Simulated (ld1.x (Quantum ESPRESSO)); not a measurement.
# Sb: pseudopotential generation

- system: antimony (Sb, Z = 51), core [Kr], reference valence 4d10 5s2 5p3, valence charge 15.
- method: PAW potential, PBE, scalar-relativistic, made with ld1.x (Quantum ESPRESSO) 7.5

## The input
```
 &input
   title='Sb', zed=51., rel=1, dft='PBE', iswitch=3,
   config='[Kr] 4d10 5s2 5p3',
   nld=3, rlderiv=2.35, eminld=-4.0, emaxld=5.0, deld=0.02
 /
 &inputp
   pseudotype=3, lpaw=.true., tm=.true., lloc=-1, rcloc=1.45,
   nlcc=.true.,
   which_augfun='PSQ', rmatch_augfun_nc=.true.,
   file_pseudopw='Sb.UPF', file_wfcaegen='ae.wfc', file_wfcncgen='nc.wfc', file_beta='beta', file_chi='chi', file_wfcusgen='us.wfc'
 /
6
5S  1  0   2.00   0.00  1.55  1.65  0.0
5S  1  0   0.00  -0.30  1.55  1.65  0.0
5P  2  1   3.00   0.00  1.85  2.15  0.0
5P  2  1   0.00   0.05  1.85  2.15  0.0
4D  3  2  10.00   0.00  1.20  1.40  0.0
4D  3  2   0.00   0.50  1.20  1.40  0.0
 &test
   configts(1)='4d10 5s2 5p3'
 /
```

Hardware: 1 CPU thread, shared host.

Command:
```bash
ld1.x < Sb.in > Sb.out
```

## Log
```
     Program LD1 v.7.5
     --------------------------- All-electron run ----------------------------

     Sb
     scalar relativistic calculation

     atomic number is 51.00
     dft =PBE   lsd =0 sic =0 latt =0  beta=0.20 tr2=1.0E-14
     Exchange-correlation= PBE
                           (   1   4   3   4   0   0   0)
     mesh =1243 r(mesh) =  98.80758 a.u. xmin = -7.00 dx = 0.01250
     1 Ry =  13.60569312 eV, c = 137.03599908

     n l     nl                  e(Ry)          e(Ha)          e(eV)
     1 0     1S 1( 2.00)     -2227.4355     -1113.7177    -30305.8032
     2 0     2S 1( 2.00)      -338.9497      -169.4749     -4611.6462
     2 1     2P 1( 6.00)      -304.2841      -152.1420     -4139.9956
     3 0     3S 1( 2.00)       -66.4523       -33.2262      -904.1302
     3 1     3P 1( 6.00)       -55.1533       -27.5766      -750.3986
     4 0     4S 1( 2.00)       -10.9391        -5.4696      -148.8341
     4 1     4P 1( 6.00)        -7.4812        -3.7406      -101.7871
     3 2     3D 1(10.00)       -37.9157       -18.9579      -515.8696
     4 2     4D 1(10.00)        -2.4628        -1.2314       -33.5079
     5 0     5S 1( 2.00)        -0.9430        -0.4715       -12.8305
     5 1     5P 1( 3.00)        -0.3548        -0.1774        -4.8278

     final scf error:  9.3E-15 reached in  25 iterations

     Etot =  -12962.908074 Ry,   -6481.454037 Ha, -176369.349231 eV

     Ekin =   13558.029935 Ry,    6779.014967 Ha,  184466.394641 eV
     Encl =  -31351.634012 Ry,  -15675.817006 Ha, -426560.711266 eV
     Eh   =    5170.905808 Ry,    2585.452904 Ha,   70353.757593 eV
     Exc  =    -340.209805 Ry,    -170.104902 Ha,   -4628.790199 eV

     normalization and overlap integrals

     s(1S/1S) =  1.000000  <r> =   0.0284  <r2> =    0.0011  r(max) =   0.0184
     s(2S/2S) =  1.000000  <r> =   0.1226  <r2> =    0.0177  r(max) =   0.1034
     s(2P/2P) =  1.000000  <r> =   0.1071  <r2> =    0.0140  r(max) =   0.0826
     s(3S/3S) =  1.000000  <r> =   0.3305  <r2> =    0.1249  r(max) =   0.2991
     s(3P/3P) =  1.000000  <r> =   0.3288  <r2> =    0.1254  r(max) =   0.2918
     s(4S/4S) =  1.000000  <r> =   0.7908  <r2> =    0.7072  r(max) =   0.7266
     s(4P/4P) =  1.000000  <r> =   0.8523  <r2> =    0.8293  r(max) =   0.7639
     s(3D/3D) =  1.000000  <r> =   0.3054  <r2> =    0.1106  r(max) =   0.2449
     s(4D/4D) =  1.000000  <r> =   1.0302  <r2> =    1.2548  r(max) =   0.8442
     s(5S/5S) =  1.000000  <r> =   2.2266  <r2> =    5.6485  r(max) =   1.9025
     s(5P/5P) =  1.000000  <r> =   2.9196  <r2> =    9.9411  r(max) =   2.3530

     ------------------------ End of All-electron run ------------------------

     --------------------- Generating PAW atomic setup --------------------

      Generating local potential from pseudized AE potential:
      Matching radius rcloc =   1.4500

      Local pseudo, rcloc= 1.445 Estimated cut-off energy=    12.00 Ry

      Computing core charge for nlcc:

       r > 0.61 : true rho core
       r < 0.61 : rho core = a sin(br)/r    a=  29.38  b=   3.52

      Integrated core pseudo-charge :  11.73
      Wfc-us  5S rcutus= 1.638  Estimated cut-off energy=    44.86 Ry
      Wfc-us  5S rcutus= 1.638  Estimated cut-off energy=    16.10 Ry
      Wfc-us  5P rcutus= 2.156  Estimated cut-off energy=    15.82 Ry
      Wfc-us  5P rcutus= 2.156  Estimated cut-off energy=    16.38 Ry
      Wfc-us  4D rcutus= 1.409  Estimated cut-off energy=    59.58 Ry
      Wfc-us  4D rcutus= 1.409  Estimated cut-off energy=    93.56 Ry

     Required augmentation: PSQ   radius:    2.150000

     Q pseudized with Bessel functions
     Expected ecutrho=     311.6572 due to l1=  2   l2=  2

     Estimated PAW energy = -475.541959 Ryd

     The PAW screened D coefficients
     7.42095    -0.78992     0.00000     0.00000     0.00000     0.00000
    -0.78992     0.73148     0.00000     0.00000     0.00000     0.00000
     0.00000     0.00000     0.64506     0.65697     0.00000     0.00000
     0.00000     0.00000     0.65697     0.66935     0.00000     0.00000
     0.00000     0.00000     0.00000     0.00000    -2.26960    -1.34990
     0.00000     0.00000     0.00000     0.00000    -1.34990    -1.24396

     The PAW descreened D coefficients (US)
    -2.10247     1.49640     0.00000     0.00000     0.00000     0.00000
     1.49640     2.31151     0.00000     0.00000     0.00000     0.00000
     0.00000     0.00000     0.94727     0.91192     0.00000     0.00000
     0.00000     0.00000     0.91192     0.87639     0.00000     0.00000
     0.00000     0.00000     0.00000     0.00000     7.39827     1.49165
     0.00000     0.00000     0.00000     0.00000     1.49165    -0.21439

     ------------------- End of pseudopotential generation -------------------

     --------------------------- All-electron run ----------------------------

     Sb
     scalar relativistic calculation

     atomic number is 51.00
     dft = SLA  PW   PBX  PBC   lsd =0 sic =0 latt =0  beta=0.20 tr2=1.0E-14
     Exchange-correlation=  SLA  PW   PBX  PBC
                           (   1   4   3   4   0   0   0)
     mesh =1243 r(mesh) =  98.80758 a.u. xmin = -7.00 dx = 0.01250
     1 Ry =  13.60569312 eV, c = 137.03599908

     n l     nl                  e(Ry)          e(Ha)          e(eV)
     1 0     1S 1( 2.00)     -2227.4355     -1113.7177    -30305.8032
     2 0     2S 1( 2.00)      -338.9497      -169.4749     -4611.6462
     2 1     2P 1( 6.00)      -304.2841      -152.1420     -4139.9956
     3 0     3S 1( 2.00)       -66.4523       -33.2262      -904.1302
     3 1     3P 1( 6.00)       -55.1533       -27.5766      -750.3986
     4 0     4S 1( 2.00)       -10.9391        -5.4696      -148.8341
     4 1     4P 1( 6.00)        -7.4812        -3.7406      -101.7871
     3 2     3D 1(10.00)       -37.9157       -18.9579      -515.8696
     4 2     4D 1(10.00)        -2.4628        -1.2314       -33.5079
     5 0     5S 1( 2.00)        -0.9430        -0.4715       -12.8305
     5 1     5P 1( 3.00)        -0.3548        -0.1774        -4.8278

     final scf error:  9.3E-15 reached in  25 iterations

     Etot =  -12962.908074 Ry,   -6481.454037 Ha, -176369.349231 eV

     Ekin =   13558.029935 Ry,    6779.014967 Ha,  184466.394641 eV
     Encl =  -31351.634012 Ry,  -15675.817006 Ha, -426560.711266 eV
     Eh   =    5170.905808 Ry,    2585.452904 Ha,   70353.757593 eV
     Exc  =    -340.209805 Ry,    -170.104902 Ha,   -4628.790199 eV

     normalization and overlap integrals

     s(1S/1S) =  1.000000  <r> =   0.0284  <r2> =    0.0011  r(max) =   0.0184
     s(2S/2S) =  1.000000  <r> =   0.1226  <r2> =    0.0177  r(max) =   0.1034
     s(2P/2P) =  1.000000  <r> =   0.1071  <r2> =    0.0140  r(max) =   0.0826
     s(3S/3S) =  1.000000  <r> =   0.3305  <r2> =    0.1249  r(max) =   0.2991
     s(3P/3P) =  1.000000  <r> =   0.3288  <r2> =    0.1254  r(max) =   0.2918
     s(4S/4S) =  1.000000  <r> =   0.7908  <r2> =    0.7072  r(max) =   0.7266
     s(4P/4P) =  1.000000  <r> =   0.8523  <r2> =    0.8293  r(max) =   0.7639
     s(3D/3D) =  1.000000  <r> =   0.3054  <r2> =    0.1106  r(max) =   0.2449
     s(4D/4D) =  1.000000  <r> =   1.0302  <r2> =    1.2548  r(max) =   0.8442
     s(5S/5S) =  1.000000  <r> =   2.2266  <r2> =    5.6485  r(max) =   1.9025
     s(5P/5P) =  1.000000  <r> =   2.9196  <r2> =    9.9411  r(max) =   2.3530

     ------------------------ End of All-electron run ------------------------

     Computing logarithmic derivative in   2.33835

       Warning: n=1, l=0 expected 0 nodes, found 1
       Setting wfc to zero for this iteration
       (This warning will only be printed once per wavefunction)

       Zero norm: self consistency problem; state:  2 (l=  0, j=0.0)
       Zero norm: self consistency problem; state:  2 (l=  0, j=0.0)
       Zero norm: self consistency problem; state:  2 (l=  0, j=0.0)
       Zero norm: self consistency problem; state:  2 (l=  0, j=0.0)
       Zero norm: self consistency problem; state:  2 (l=  0, j=0.0)
       Zero norm: self consistency problem; state:  2 (l=  0, j=0.0)

       Warning: n=2, l=1 expected 0 nodes, found 1
       Setting wfc to zero for this iteration
       (This warning will only be printed once per wavefunction)

       Zero norm: self consistency problem; state:  2 (l=  0, j=0.0)
       Zero norm: self consistency problem; state:  2 (l=  0, j=0.0)
       Zero norm: self consistency problem; state:  2 (l=  0, j=0.0)
       Zero norm: self consistency problem; state:  2 (l=  0, j=0.0)
       Zero norm: self consistency problem; state:  2 (l=  0, j=0.0)
       Zero norm: self consistency problem; state:  2 (l=  0, j=0.0)
       Zero norm: self consistency problem; state:  2 (l=  0, j=0.0)
       Zero norm: self consistency problem; state:  2 (l=  0, j=0.0)
       Zero norm: self consistency problem; state:  2 (l=  0, j=0.0)
       Zero norm: self consistency problem; state:  2 (l=  0, j=0.0)
       Zero norm: self consistency problem; state:  2 (l=  0, j=0.0)
       Zero norm: self consistency problem; state:  2 (l=  0, j=0.0)
       Zero norm: self consistency problem; state:  2 (l=  0, j=0.0)
       Zero norm: self consistency problem; state:  2 (l=  0, j=0.0)
       Zero norm: self consistency problem; state:  2 (l=  0, j=0.0)
       Zero norm: self consistency problem; state:  2 (l=  0, j=0.0)
       Zero norm: self consistency problem; state:  2 (l=  0, j=0.0)
       Zero norm: self consistency problem; state:  2 (l=  0, j=0.0)
       Zero norm: self consistency problem; state:  2 (l=  0, j=0.0)
       Zero norm: self consistency problem; state:  2 (l=  0, j=0.0)
       Zero norm: self consistency problem; state:  2 (l=  0, j=0.0)
       Zero norm: self consistency problem; state:  2 (l=  0, j=0.0)
       Zero norm: self consistency problem; state:  2 (l=  0, j=0.0)
       Zero norm: self consistency problem; state:  2 (l=  0, j=0.0)
       Zero norm: self consistency problem; state:  2 (l=  0, j=0.0)
       Zero norm: self consistency problem; state:  2 (l=  0, j=0.0)
       Zero norm: self consistency problem; state:  2 (l=  0, j=0.0)
       Zero norm: self consistency problem; state:  2 (l=  0, j=0.0)
       Zero norm: self consistency problem; state:  2 (l=  0, j=0.0)
       Zero norm: self consistency problem; state:  2 (l=  0, j=0.0)
       Zero norm: self consistency problem; state:  2 (l=  0, j=0.0)
       Zero norm: self consistency problem; state:  2 (l=  0, j=0.0)
       Zero norm: self consistency problem; state:  2 (l=  0, j=0.0)
       Zero norm: self consistency problem; state:  2 (l=  0, j=0.0)
       Zero norm: self consistency problem; state:  2 (l=  0, j=0.0)

 %%%%%%%%%%%%%%%%%%%%%%%%%%%%%%%%%%%%%%%%%%%%%%%%%%%%%%%%%%%%%%%%%%%%%%%%%%%%%%
     Error in routine run_pseudo (1):
     Errors in PS-KS equation
 %%%%%%%%%%%%%%%%%%%%%%%%%%%%%%%%%%%%%%%%%%%%%%%%%%%%%%%%%%%%%%%%%%%%%%%%%%%%%%

     stopping ...
```

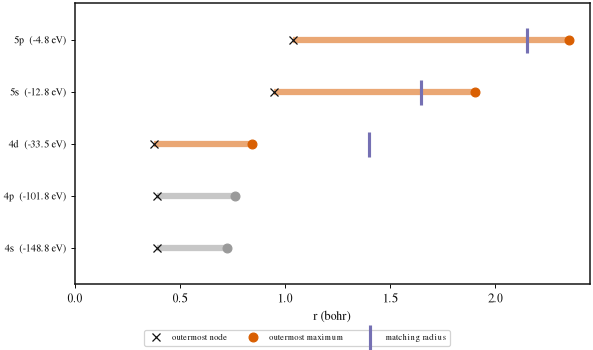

Outer shells of the all-electron reference atom: each bar runs from the outermost node (or the nucleus) to the outermost maximum of u(r); the tick is the radius chosen for the pseudo-wave. Shells without a tick have no pseudo-wave of their own. Levels, nodes and maxima are from ld1.x, scalar-relativistic.

- Radii against the shells: 4d: 1.40 bohr, outside the maximum; 5s: 1.65 bohr, between node and maximum; 5p: 2.15 bohr, between node and maximum.

## What the run reported

- outcome: ended with an error
- wall time: 0.91 s

## Diagnosis

The generator stopped with the message “run_pseudo: Errors in PS-KS equation”. In words: the pseudo-atom solver did not find the valence states with the expected number of nodes, which is the usual sign of a ghost state.
